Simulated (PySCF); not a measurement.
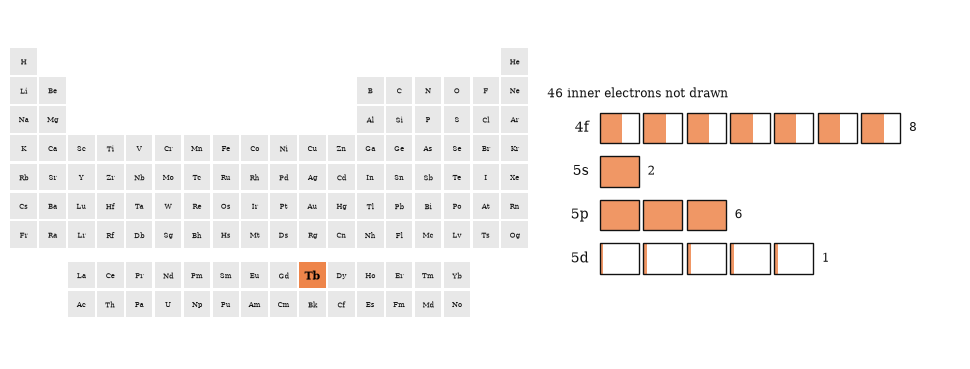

Fig. 1: Left, the place of terbium in the periodic table; right, the outer shells of the nominal configuration: a box for each of the 2l + 1 orbitals, shaded by the share of the shell that is filled, with the electron count at the right.

## Run report: Tb²⁺, atomic calculation

System: Tb²⁺, configuration 1s2 2s2 2p6 3s2 3p6 3d10 4s2 4p6 4d10 4f8 5s2 5p6 5d1, multiplicity 8.
Method: unrestricted PBE0, x2c-TZVPPall plus 1 even-tempered diffuse shell per l, spin-free X2C-1e, Gaussian nucleus (PySCF).

## Input
```python
from pyscf import gto, scf, dft, mp, cc
import basis_set_exchange as bse
mol = gto.M(atom="Tb 0 0 0", charge=2, spin=7, symmetry="D2h",
            basis=gto.basis.parse(bse.get_basis("x2c-TZVPPall", elements=["Tb"], fmt="nwchem", augment_diffuse=1)),
            nucmod="G")
mf = dft.UKS(mol, xc="PBE0").sfx2c1e()
mf.irrep_nelec = {'Ag': (10, 9), 'B1g': (2, 2), 'B2g': (2, 2), 'B3g': (2, 2), 'Au': (1, 0), 'B1u': (6, 4), 'B2u': (6, 5), 'B3u': (6, 4)}
mf.kernel()
```

The script is an equivalent of what the driver set up; the driver started from orbitals of its own, so the log can be shorter than this script's would be, and it computed the properties (radii, ⟨L²⟩, response) afterwards. It held the occupations shell by shell, which the script's counts by irreducible representation don't always enforce.

## Log (extracts)
```
damping factor = 0
level_shift factor = 0
DIIS = <class 'pyscf.scf.diis.CDIIS'>
diis_start_cycle = 1
diis_space = 10
diis_damp = 0
SCF conv_tol = 1e-09
SCF conv_tol_grad = None
number electrons alpha = 35  beta = 28
XC functionals = PBE0
    C. Adamo and V. Barone.,  J. Chem. Phys. 110, 6158 (1999)
    M. Ernzerhof and G. E. Scuseria.,  J. Chem. Phys. 110, 5029 (1999)
cycle= 1 E= -11707.4625315457  delta_E= -0.02  |g|= 0.186  |ddm|= 0.229
cycle= 2 E= -11707.4591987515  delta_E= 0.00333  |g|= 0.267  |ddm|= 0.194
cycle= 3 E= -11707.4658539079  delta_E= -0.00666  |g|= 0.00314  |ddm|=  0.1
cycle= 4 E= -11707.4658551644  delta_E= -1.26e-06  |g|= 0.00132  |ddm|= 0.0024
cycle= 5 E= -11707.465855542  delta_E= -3.78e-07  |g|= 0.000235  |ddm|= 0.00215
cycle= 6 E= -11707.465855624  delta_E= -8.2e-08  |g|= 7.44e-05  |ddm|= 0.0012
cycle= 7 E= -11707.465855719  delta_E= -9.49e-08  |g|= 4.11e-05  |ddm|= 0.00213
cycle= 8 E= -11707.4658557631  delta_E= -4.42e-08  |g|= 8.05e-06  |ddm|= 0.00238
cycle= 9 E= -11707.4658557642  delta_E= -1.03e-09  |g|= 6.85e-07  |ddm|= 0.000427
cycle= 10 E= -11707.4658557642  delta_E= 5.46e-12  |g|= 3.07e-07  |ddm|= 6.83e-06
converged SCF energy = -11707.4658557642  <S^2> = 15.753423  2S+1 = 8.0008557
```

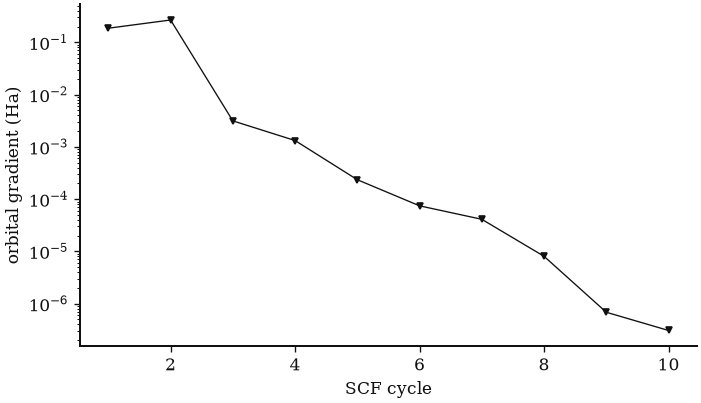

Fig. 2: Convergence: orbital gradient against the SCF cycle. The residual falls almost steadily, with no more than small rises or pauses. It goes from 0.19 to 3.1×10⁻⁷ in 10 steps.

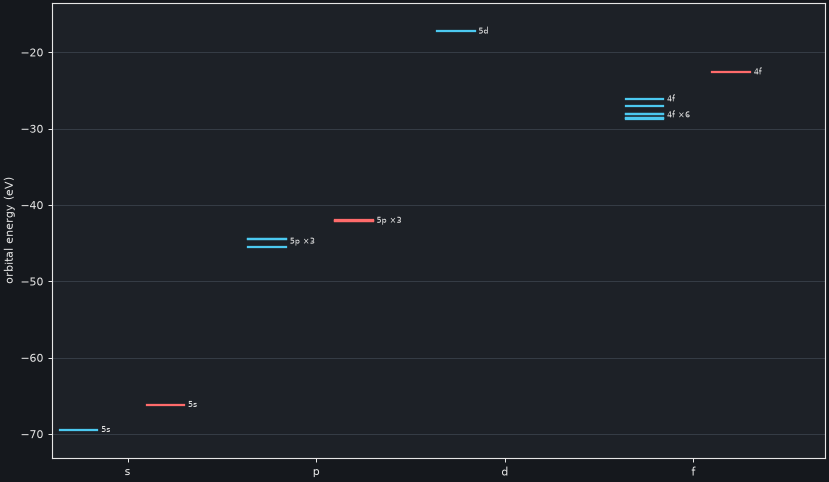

Fig. 3: Orbital energies of the mean field, from the top down to −69.5 eV, by angular momentum, α spin at the left of each column and β at the right; ×n counts the orbitals under one label. The highest filled orbital is 5d α at −17.2 eV, the lowest empty one f β at −15.6 eV.

## Results in brief

```tsv
quantity	value
outcome	converged
total energy	−11707.4659 hartree
⟨S²⟩	15.753
⟨L²⟩	18.01
SCF iterations	10
hardware	1 CPU thread, shared host
CPU time	12 s (integrals apart)
```

## Notes

This is not the ground configuration of the species. ⟨L²⟩ departs from that of the intended term, so the determinant mixes terms.
